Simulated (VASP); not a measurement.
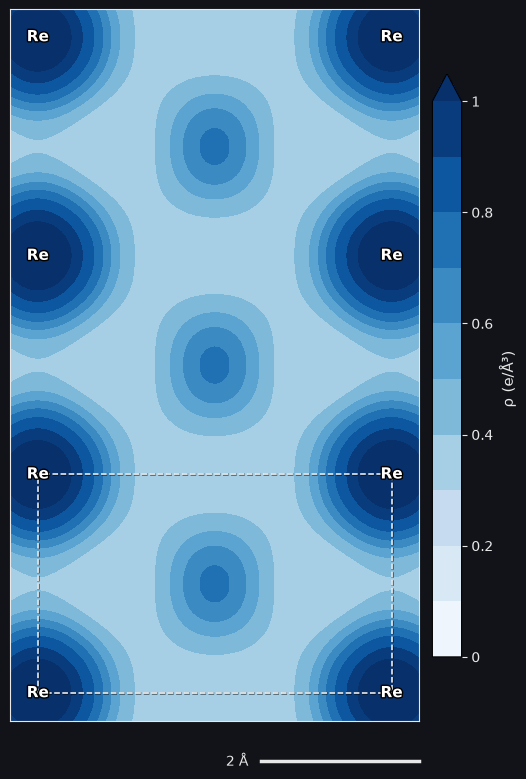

Figure. Re. Valence pseudo-density on the (11̄0) plane of the conventional cell.

Space group P6₃/mmc; a generated structure, not necessarily the stable one.

Computed with Kohn-Sham DFT of a periodic cell, r2SCAN, VASP PAW PBE potentials, recommended (VASP 6.6.1).

The density is the valence pseudo-density of a PAW calculation; it isn't the true density close to the nuclei.

### Describe what can be read from this map.

- The section cuts through Re sites.
- Atoms just off the plane (Re, 0.8 Å away) can leave unmarked features too.
- Re–Re (2.76 Å): the density is about 0.39 e/Å³ at the midpoint.
- Between the atoms the lowest density in this plane is 0.31 e/Å³.

Run time: the VASP run behind this (2 atoms in its input) took 2.7 min (wall time) on one MPI rank of Intel Xeon 6975P-C (Granite Rapids). The command was `mpirun -np 1 vasp_std > vasp.out`. The host was shared with other jobs.
